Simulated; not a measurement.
# 1T-NbSTe monolayer in a perpendicular field

What dipole does a perpendicular field induce in the 1T-NbSTe monolayer? A positive field points along +c.

Calculated with an electronic-structure code; plane-wave DFT, PBE-D3(BJ), built-in PAW (set soft_1); PAW set soft_1.

## (1) The structure

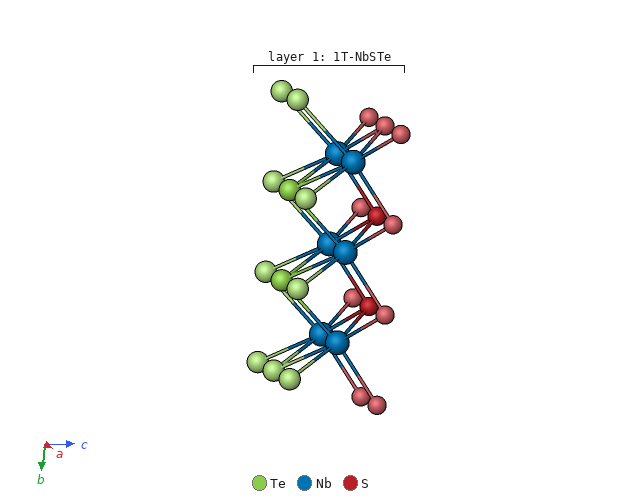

The starting structure, seen from the side, with the c axis across the page (tellurium green, niobium blue, sulfur red). 1×2×1 cells are drawn. Some periodic images of atoms are drawn too.

The cell holds 3 atoms: 1 Te, 1 Nb and 1 S. Cell: a = 3.724 Å, b = 3.724 Å, c = 37.574 Å, α = 90.0°, β = 90.0°, γ = 120.0°. Vacuum lies along c.

## (2) Relaxation

The starting cell is a guess, so the in-plane lattice and the atoms are relaxed first, with the slab cut off from its images along the normal.

Contents of input.yaml:

```yaml
crystal:
  lattice:
    - [3.723864, 0.0, 0.0]
    - [-1.861932, 3.2249608242, 0.0]
    - [0.0, 0.0, 37.5739510811]
  atoms:
    - { symbol: Te, position: [0.6666666667, 0.3333333333, 0.4564332338] }
    - { symbol: Nb, position: [0.0, 0.0, 0.5072725113], spin: 1.0 }
    - { symbol: S, position: [0.3333333333, 0.6666666667, 0.5435667662] }
  periodic: [true, true, false]
magnetization:
  spin_polarized: true
kpoints:
  mp_grid: { grid: [12, 12, 1] }
hamiltonian:
  xc: pbe
  dispersion: d3bj
  pseudopotentials: { kind: paw, paw: { folder: soft_1 } }
scf:
  occupations: { method: fermi_dirac, width: 0.05 }
  convergence: { dr2_threshold: 1.0e-09 }
relax:
  f_tol: 0.004
  max_steps: 90
  cell: {}
output:
  write_potential: true
  write_density: true
  volumetric_format: npy
```

Started as:

```console
dft run input.yaml --threads 2 --pin off --max-ram 3072MiB --backend cpu --events-out ev --progress --plain --runs-dir out
```

Numbers of over 12 decimals in the logs are rounded to 6 here.

The program printed:

```text
Warning: relax.cell: scf.convergence.dr2_threshold = 1e-9 eV is looser than the 1.70263214704e-10 eV advised for a relaxation that steers and ends on the stress (1e-10 eV for each atom of the cell: 3, times the square of relax.cell.stress_2d_tol = 0.05 N/m over 13.3 Å (the atoms' height at the walk's start and 5 Å past either face), 3.767e-2 GPa, over a crystal's default 0.05). What an SCF threshold leaves in a stress goes as its square root, and in the free energy as the threshold itself, and one threshold admits the most on a small cell: [figures from the program's tests cut] Set scf.convergence.dr2_threshold to 1.70263214704e-10 eV or tighter. [rest of the remark cut]
Engine: dft, aarch64-unknown-linux-gnu
Pseudopotentials: kind: paw
Pseudopotential: Te, paw, valence charge 16, recommended cutoff 420 eV (normal), soft_1/Te.paw
Pseudopotential: Nb, paw, valence charge 13, recommended cutoff 420 eV (normal), soft_1/Nb.paw
Pseudopotential: S, paw, valence charge 6, recommended cutoff 420 eV (normal), soft_1/S.paw
Functional definition: PBE
  parameter kappa = 0.804
  parameter beta = 0.066725
  exchange = pbe_x(kappa = kappa, mu = beta*pi^2/3)
  correlation = pbe_c(beta = beta)
Crystal: 3 atoms, lattice volume = 451.237 Å³
Basis set: ecut = 420 eV, 8861 PW (Γ), exchange–correlation on 50×50×512 points (8 copies of the dense FFT grid, shifted against one another)
Bands: 22, of which v1, the nominal top of the filled ones, is band 18 counted from 1 (17 counted from 0)
Symmetry: 6 space group operations
Space group: P3m1 (ITA 156), of the structure as read, at distance tolerance 7.7e-5 Å
Magnetic group: BNS 156.49 (UNI 1279), of the structure as read, at distance tolerance 7.7e-5 Å
k-points: 19 of 144 (time reversal used)
Non-local potential: Te, projectors of the file, l = 0: 2, l = 1: 2, l = 2: 2, l = 3: 1
Non-local potential: Nb, projectors of the file, l = 0: 3, l = 1: 2, l = 2: 2, l = 3: 1
Non-local potential: S, projectors of the file, l = 0: 2, l = 1: 2, l = 2: 1
PAW form: soft (Blöchl's): semilocal exchange-correlation on the pseudo side does not see the compensation charge
PAW one-centre angular grid: Te, 590 points (default); XC on 64 Gauss nodes
PAW one-centre angular grid: Nb, 590 points (default); XC on 64 Gauss nodes
PAW one-centre angular grid: S, 110 points (default); XC on 64 Gauss nodes
Initial density: superposition of atomic densities (neutral atoms: chi_scale 0, normalization atom)
Starting moments: Σ|m| = 1 μB on 1 of 3 sites
Initial wavefunctions: pseudopotential atomic-orbital guess
Functional: x = pbe(κ = 0.804, μ = 0.219515), c = pbe(β = 0.066725)
SCF iter   1: F=—  HF=-12437.647446 eV  |F-HF|=—  |Δ(HF+E_count)|=         —  Δρ=1.24e-2 (↑1.24e-2 ↓1.03e-2)  dr2=4.35e0  dr2_m=2.12e-2  M=0.710 μB ∫|m|=0.832 μB  β_m=0.30  ethr=3.10e-3  ⟨swp⟩=16.6  Hψ=7331  notcnv=0
Mixer restart at iter 1: flushing history
preconditioner: auto → LDOS  [metal: Δε(μ)=0.113 eV  Ē_g=7.365 eV  σ=0.050 eV  W_gap=0.49  n_scr=20 (ndim 8)  ℏωp=7.2 eV  f_vac=0.797  D(μ)=1.55/eV (n_scr^D=8)]
spin=Collinear: LDOS preconditioning applied to the charge; magnetization (m = ρ↑ − ρ↓) channel mixes plain (no charge-response kernel on spin).
SCF iter   2: F=—  HF=-12437.262458 eV  |F-HF|=—  |Δ(HF+E_count)|=   3.85e-1  Δρ=7.58e-3 (↑7.58e-3 ↓6.42e-3)  dr2=1.54e0  dr2_m=1.02e-2  M=0.686 μB ∫|m|=0.818 μB  β_m=0.50  ethr=3.10e-3  ⟨swp⟩=3.7  Hψ=1803  notcnv=0
SCF iter   3: F=—  HF=-12437.266593 eV  |F-HF|=—  |Δ(HF+E_count)|=   4.13e-3  Δρ=2.22e-3 (↑2.07e-3 ↓2.22e-3)  dr2=3.78e-2  dr2_m=1.12e-3  M=0.648 μB ∫|m|=0.772 μB  β_m=0.69  ethr=3.10e-3  ⟨swp⟩=3.4  Hψ=1845  notcnv=0
SCF iter   4: F=—  HF=-12437.282729 eV  |F-HF|=—  |Δ(HF+E_count)|=         —  Δρ=1.26e-3 (↑1.26e-3 ↓6.62e-4)  dr2=8.32e-3  dr2_m=2.88e-3  M=0.540 μB ∫|m|=0.638 μB  β_m=0.69  ethr=1.08e-4  ⟨swp⟩=3.1  Hψ=2313  notcnv=0
SCF iter   5: F=—  HF=-12437.281591 eV  |F-HF|=—  |Δ(HF+E_count)|=   1.14e-3  Δρ=5.30e-4 (↑4.88e-4 ↓5.30e-4)  dr2=6.65e-5  dr2_m=1.06e-3  M=0.503 μB ∫|m|=0.590 μB  β_m=0.85  ethr=2.38e-5  ⟨swp⟩=3.1  Hψ=1891  notcnv=0
SCF iter   6: F=—  HF=-12437.282759 eV  |F-HF|=—  |Δ(HF+E_count)|=   1.17e-3  Δρ=4.06e-4 (↑4.06e-4 ↓3.61e-4)  dr2=1.28e-4  dr2_m=5.97e-4  M=0.420 μB ∫|m|=0.490 μB  β_m=0.58  ethr=1.90e-7  ⟨swp⟩=5.2  Hψ=2424  notcnv=0
SCF iter   7: F=—  HF=-12437.283696 eV  |F-HF|=—  |Δ(HF+E_count)|=   9.37e-4  Δρ=2.70e-4 (↑2.70e-4 ↓2.30e-4)  dr2=6.49e-5  dr2_m=2.49e-4  M=0.318 μB ∫|m|=0.369 μB  β_m=0.45  ethr=1.90e-7  ⟨swp⟩=4.1  Hψ=2195  notcnv=0
SCF iter   8: F=—  HF=-12437.284317 eV  |F-HF|=—  |Δ(HF+E_count)|=   6.21e-4  Δρ=1.09e-4 (↑1.09e-4 ↓1.07e-4)  dr2=1.35e-5  dr2_m=4.30e-5  M=0.205 μB ∫|m|=0.234 μB  β_m=0.74  ethr=1.86e-7  ⟨swp⟩=4.6  Hψ=2453  notcnv=0
SCF iter   9: F=—  HF=-12437.284544 eV  |F-HF|=—  |Δ(HF+E_count)|=   2.26e-4  Δρ=3.83e-5 (↑3.19e-5 ↓3.83e-5)  dr2=1.24e-5  dr2_m=3.44e-6  M=0.110 μB ∫|m|=0.123 μB  β_m=0.82  ethr=3.86e-8  ⟨swp⟩=5.0  Hψ=2739  notcnv=0
SCF iter  10: F=—  HF=-12437.284556 eV  |F-HF|=—  |Δ(HF+E_count)|=   1.27e-5  Δρ=1.52e-5 (↑1.35e-5 ↓1.52e-5)  dr2=8.04e-7  dr2_m=7.00e-7  M=0.078 μB ∫|m|=0.088 μB  β_m=0.90  ethr=3.53e-8  ⟨swp⟩=4.1  Hψ=2078  notcnv=0
SCF iter  11: F=—  HF=-12437.284558 eV  |F-HF|=—  |Δ(HF+E_count)|=   1.80e-6  Δρ=5.51e-6 (↑5.05e-6 ↓5.51e-6)  dr2=1.52e-7  dr2_m=8.60e-8  M=0.065 μB ∫|m|=0.074 μB  β_m=0.91  ethr=2.30e-9  ⟨swp⟩=5.4  Hψ=2702  notcnv=0
SCF iter  12: F=—  HF=-12437.284558 eV  |F-HF|=—  |Δ(HF+E_count)|=   4.20e-7  Δρ=2.35e-6 (↑2.35e-6 ↓2.06e-6)  dr2=4.09e-8  dr2_m=1.54e-8  M=0.060 μB ∫|m|=0.068 μB  β_m=0.86  ethr=4.34e-10  ⟨swp⟩=4.5  Hψ=2384  notcnv=0
SCF iter  13: F=—  HF=-12437.284558 eV  |F-HF|=—  |Δ(HF+E_count)|=   2.61e-8  Δρ=1.20e-6 (↑1.20e-6 ↓1.08e-6)  dr2=4.02e-9  dr2_m=5.00e-9  M=0.058 μB ∫|m|=0.065 μB  β_m=0.87  ethr=1.17e-10  ⟨swp⟩=4.2  Hψ=2088  notcnv=0
SCF iter  14: F=—  HF=-12437.284559 eV  |F-HF|=—  |Δ(HF+E_count)|=   4.25e-8  Δρ=8.14e-7 (↑7.82e-7 ↓8.14e-7)  dr2=7.99e-10  dr2_m=2.59e-9  M=0.056 μB ∫|m|=0.064 μB  β_m=0.94  ethr=1.15e-11  ⟨swp⟩=5.3  Hψ=2769  notcnv=0
SCF iter  15: F=—  HF=-12437.284559 eV  |F-HF|=—  |Δ(HF+E_count)|=   4.26e-8  Δρ=4.61e-7 (↑4.26e-7 ↓4.61e-7)  dr2=5.76e-10  dr2_m=7.57e-10  M=0.054 μB ∫|m|=0.060 μB  β_m=0.93  ethr=2.28e-12  ⟨swp⟩=6.1  Hψ=3068  notcnv=0
SCF iter  16: F=—  HF=-12437.284559 eV  |F-HF|=—  |Δ(HF+E_count)|=   2.20e-8  Δρ=9.38e-8 (↑9.38e-8 ↓8.85e-8)  dr2=4.26e-11  dr2_m=2.57e-11  M=0.050 μB ∫|m|=0.056 μB  β_m=0.97  ethr=1.64e-12  ⟨swp⟩=6.3  Hψ=3245  notcnv=0
[...]
relax step   5: F+E_penalty+E_count = -12437.56970962 eV  Δ(F+E_penalty+E_count) = -3.220e-3 eV  max|allowed force component| = 3.575e-2 eV/Å  Δτ_max = 0.0206 Å  P = -0.091 N/m  Ω = 396.102 Å³  energy of the carried Pulay correction = +1.272e-3 eV  fix = [c, alpha, beta]  reactions: c -0.000 N/m  (10 SCF iters, accepted)
[...]
relax step   6: F+E_penalty+E_count = -12437.56979826 eV  Δ(F+E_penalty+E_count) = -8.863e-5 eV  max|allowed force component| = 6.252e-3 eV/Å  Δτ_max = 0.0020 Å  P = +0.011 N/m  Ω = 395.690 Å³  energy of the carried Pulay correction = +1.282e-3 eV  fix = [c, alpha, beta]  reactions: c +0.000 N/m  (9 SCF iters, accepted)
[...]
relax step   7: F+E_penalty+E_count = -12437.56979912 eV  Δ(F+E_penalty+E_count) = -8.633e-7 eV  max|allowed force component| = 6.815e-5 eV/Å  Δτ_max = 0.0003 Å  P = -0.000 N/m  Ω = 395.739 Å³  energy of the carried Pulay correction = +1.281e-3 eV  fix = [c, alpha, beta]  reactions: c -0.000 N/m  (6 SCF iters, accepted)
Basis set: ecut = 420 eV, 7691 PW (Γ), exchange–correlation on 48×48×512 points (8 copies of the dense FFT grid, shifted against one another)
Initial wavefunctions: pseudopotential atomic-orbital guess (no wavefunctions were taken with the density)
iter 1 solved again at ethr=3.09e-7 eV; its pass at ethr=3.10e-3 eV (dr2=1.08e-4 eV) is discarded
SCF iter   1: F=—  HF=-12437.568723 eV  |F-HF|=—  |Δ(HF+E_count)|=         —  Δρ=2.56e-5 (↑2.56e-5 ↓2.56e-5)  dr2=1.98e-6  dr2_m=1.48e-11  M=-0.000 μB ∫|m|=0.000 μB  β_m=0.65  ethr=3.09e-7  ⟨swp⟩=6.9  Hψ=11558  notcnv=0
spin=Collinear: LDOS preconditioning applied to the charge; magnetization (m = ρ↑ − ρ↓) channel mixes plain (no charge-response kernel on spin).
SCF iter   2: F=—  HF=-12437.568697 eV  |F-HF|=—  |Δ(HF+E_count)|=   2.54e-5  Δρ=8.31e-6 (↑8.31e-6 ↓8.31e-6)  dr2=2.23e-7  dr2_m=7.92e-12  M=-0.000 μB ∫|m|=0.000 μB  β_m=0.53  ethr=5.66e-9  ⟨swp⟩=3.1  Hψ=1744  notcnv=0
SCF iter   3: F=—  HF=-12437.568698 eV  |F-HF|=—  |Δ(HF+E_count)|=   4.26e-7  Δρ=3.08e-6 (↑3.08e-6 ↓3.08e-6)  dr2=4.31e-8  dr2_m=6.39e-12  M=-0.000 μB ∫|m|=0.000 μB  β_m=0.60  ethr=6.36e-10  ⟨swp⟩=3.6  Hψ=1921  notcnv=0
SCF iter   4: F=—  HF=-12437.568698 eV  |F-HF|=—  |Δ(HF+E_count)|=   1.03e-7  Δρ=7.08e-7 (↑7.05e-7 ↓7.08e-7)  dr2=1.24e-8  dr2_m=6.42e-12  M=-0.000 μB ∫|m|=0.000 μB  β_m=0.77  ethr=1.23e-10  ⟨swp⟩=2.9  Hψ=1623  notcnv=0
SCF iter   5: F=—  HF=-12437.568698 eV  |F-HF|=—  |Δ(HF+E_count)|=   1.21e-8  Δρ=1.57e-7 (↑1.41e-7 ↓1.57e-7)  dr2=9.12e-10  dr2_m=3.69e-12  M=-0.000 μB ∫|m|=0.000 μB  β_m=0.66  ethr=3.55e-11  ⟨swp⟩=2.7  Hψ=1497  notcnv=0
SCF iter   6: F=-12437.568698 eV  HF=-12437.568698 eV  |F-HF|=1.65e-9  |Δ(HF+E_count)|=   2.66e-9  Δρ=5.01e-8 (↑3.22e-8 ↓5.01e-8)  dr2=1.13e-10  dr2_m=8.19e-13  M=-0.000 μB ∫|m|=0.000 μB  ethr=2.61e-12  ⟨swp⟩=11.9  Hψ=7239  notcnv=0
the starting moments were not kept: the SCF closed with an absolute magnetisation of 1.4e-5 μB, where they sum to 1 μB in size (1 site). That is at most 0.1 of that sum. Measured as dr2_m measures the in/out step, that magnetisation stands 3.4e-11 eV from none, at or under the dr2_threshold of 1.0e-9 eV: it is no larger than a step whose dr2_m would equal this threshold.
SCF 8 converged in 6 iterations: F = -12437.568698 eV  dr2 = 1.13e-10
relax step   8: F+E_penalty+E_count = -12437.56869774 eV  Δ(F+E_penalty+E_count) = +1.101e-3 eV  max|allowed force component| = 4.013e-4 eV/Å  Δτ_max = 0.0000 Å  P = -0.006 N/m  Ω = 395.739 Å³  fix = [c, alpha, beta]  reactions: c -0.000 N/m  stress off target by 5.57e-3 N/m on what of the cell is left free  SCF on the basis re-selected at this cell (its energy is not comparable with the rows above)  (6 SCF iters)
basis re-selected at this cell: Δ(F+E_penalty+E_count) = +1.101e-3 eV, ΔP = -0.005 N/m vs the last step (what re-selecting the basis moved, of the pressure what is left beyond the Pulay correction that the steps carried, after the strain that the cell walked since its last selection, with what the two solves' SCF thresholds leave and, on support functions, any second-order correction that the steps lacked; it is no measure of the basis error at this ecutwfc). The dense FFT grid was sized anew with the basis: this SCF ran on 24×24×256 points, the steps before it on 25×25×256, so part of this shift can come from that change (see relax.cell in the input reference). [rest of the remark cut]
WARN: The output density's exchange-correlation potential varies sharply where the density is thin. Do not read a vacuum level from v_tot or v_xc, or from such a field of the output density. On a cell that repeats whose density bears no net charge and no dipole along the vacuum's axis use v_es (v_loc + v_h of the components); under efield.dipole_correction with no amplitude use v_es + v_field, which holds any externa [...]
SCF converged after 6 iterations
Magnetization: -0.0000 μB (17.5000 up, 17.5000 down)
Absolute magnetization: 0.0000 μB (∫|ρ↑−ρ↓|, with the PAW one-centre terms)
Spin contamination: 0.0000 ħ² per cell (⟨S²⟩ above its minimum at these occupations)
Per-site moments (μB) at R_I (Å): [(2.1239379528241644e-7, 1.161031), (-7.729213969153432e-6, 1.015763), (-7.007246719627825e-7, 1.015763)]
Free energy (F): -12437.568698 eV
Harris-Foulkes:  -12437.568698 eV  (|F-HF|=1.65e-9)
Internal energy: -12437.544465 eV  (E = F + TS)
E sigma→0 (E₀):  -12437.556581 eV
Entropy (-TS):   -0.024233 eV (-8.078 meV/atom)
Fermi energy:    -4.742829 eV
--- Per-component energies (eV) ---
  E_band       = -925.146781
  E_kinetic    = 650.422675
  E_local      = -84367.378904  (includes V_loc(G=0)·N_el)
  E_nonlocal   = 194.961442
  E_hartree    = 41752.805454
  E_xc         = -376.898964
  E_vxc        = -385.021963  (∫ρ·V_xc dr)
  E_paw        = -8362.240923  (= ΣΔE_a)
  E_vpaw       = -523.741418  (= ΣTr[D̂ρ^β])
  E_aug_tail   = 0.000132  (compensation charges beyond the density's cutoff)
  E_ewald      = 38071.827719
  E_disp       = -1.043095  (pairwise vdW)
  E_smearing   = -0.024233  (= −TS)
  E_closure    = -0.000000  (closes the sum)
  Σ components = -12437.568698   (vs F -12437.568698, Δ=0.00e0)
--- Forces (eV/Å), atoms counted from 1 ---
  atom   1  Te     0.00000000    -0.00000000    -0.00040139
  atom   2  Nb    -0.00000000    -0.00000000     0.00004378
  atom   3  S      0.00000000    -0.00000000     0.00035730
  max |Σ_I F_I| component: 3.10e-7 eV/Å
--- 2D stress c σ (N/m, compression-positive) ---
       -0.005573      -0.000000      -0.000000
        0.000000      -0.005573      -0.000000
       -0.000000      -0.000000      -0.000000
  P = ½ c Tr σ = -0.0056 N/m
--- Band table (eV; the first three rows and the last of 38) ---
  k-point 0 ↑: bands = [... 14 lower, -7.4966, -4.7430, -4.7430, -4.3902, -3.8996, -3.8996, -1.1400, -0.8578]
  k-point 1 ↑: bands = [... 14 lower, -7.2103, -5.2831, -5.0110, -4.5518, -3.6880, -3.6385, -1.3600, -0.9876]
  k-point 2 ↑: bands = [... 14 lower, -6.9986, -6.3988, -5.3796, -4.7461, -3.6119, -3.3149, -1.8687, -1.1257]
  k-point 18 ↓: bands = [... 14 lower, -8.0159, -7.9320, -7.6233, -3.9053, -3.6403, -3.5381, -1.3808, -0.8165]
  the weakly bound empty levels are not read free of the cell's end (no_gap_told)
--- Relaxed structure (7 steps of the walk, 7 accepted, 1 SCFs on fresh bases) ---
  F+E_penalty+E_count = -12437.56869774 eV   max|allowed force component| = 4.013e-4 eV/Å   (the final SCF, on the basis selected at the relaxed cell)
  cell:  # Å, volume = 395.7388 Å³
    - [3.487350, 0, 0]
    - [-1.743675, 3.020134, 0]
    - [0, 0, 37.5739510811]
  atoms:
    - { symbol: Te, position: [0.666667, 0.333333, 0.454951] }
    - { symbol: Nb, position: [0, 0, 0.507295] }
    - { symbol: S, position: [0.333333, 0.666667, 0.545026] }
```

Elapsed: 3.4 min, on 2 threads of Arm Neoverse V1, shared host; peak memory 0.81 GiB.

Relaxation path:

```
step  energy less that of the first step (eV)  largest force component (eV/Å)  volume (Å³)
   1                                   0.0000                          0.6016       451.24
   2                                  -0.2434                          0.6689       409.22
   3                                  -0.2540                          0.3965       382.18
   4                                  -0.2819                          0.2444       397.31
   5                                  -0.2852                          0.0357       396.10
   6                                  -0.2852                          0.0063       395.69
   7                                  -0.2852                          0.0001       395.74
  8*                                  -0.2841                          0.0004       395.74
```

Relaxation steps marked * repeat the geometry before them on a plane-wave basis chosen anew for their cell, so energy and pressure can jump there.

The run keeps the 6 symmetry operations that it works with, so distortions that break them were not tested.

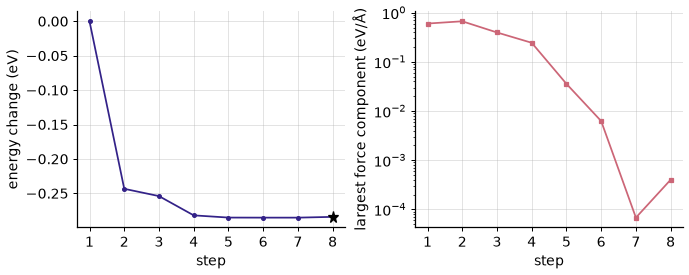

Energy and largest force along the relaxation. Stars mark steps on a basis chosen anew.

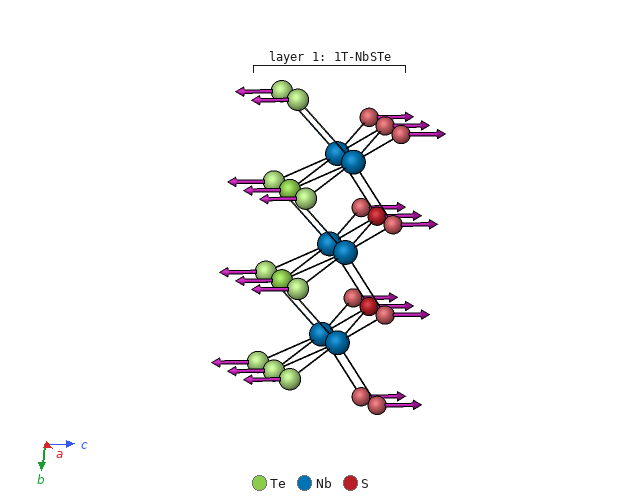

Displacements in the relaxation, exaggerated, measured against the changing cell; the longest in the cell stands for 0.06 Å. 1×2×1 cells are drawn. Some periodic images of atoms are drawn too.

```
cell as run  before  after  change
      a (Å)   3.724  3.487  -6.4 %
      b (Å)   3.724  3.487  -6.4 %
```

The atoms that moved most (Å, along periodic axes as changes of fractional coordinates times the final cell, across vacuum about the mean position):

```
atom     dx     dy      dz  length
 Te1  0.000  0.000  -0.056   0.056
  S3  0.000  0.000   0.055   0.055
```

Final coordinates:

```cif
data_structure
_symmetry_space_group_name_H-M 'P 1'
_symmetry_Int_Tables_number 1
_cell_length_a 3.4874
_cell_length_b 3.4874
_cell_length_c 37.5740
_cell_angle_alpha 90.000
_cell_angle_beta 90.000
_cell_angle_gamma 120.000
_cell_volume 395.74
loop_
_atom_site_label
_atom_site_type_symbol
_atom_site_fract_x
_atom_site_fract_y
_atom_site_fract_z
_atom_site_occupancy
Te1 Te 0.66667 0.33333 0.45495 1
Nb2 Nb 0.00000 0.00000 0.50730 1
S3 S 0.33333 0.66667 0.54503 1
```

Numbers from this step:

* energy at zero smearing: -12437.5566 eV

The lattice constant a goes from 3.724 to 3.487 Å.

(Continued in part 2 of 2.)

[Logs are printed without paths, hosts, clocks, repeated set-up lines and the standing remarks that a program may print on its own settings, such as how far it seeks lower states.]

[Hosts, paths, dates, database ids (printed as entryN), source tags and the programs' standing remarks are cut or masked in the printed files.]

[Maps of the electrostatic potential energy from the program leave out the sawtooth potential of an applied field or a dipole correction, so their vacuum need not be flat; planar profiles and work functions include it.]
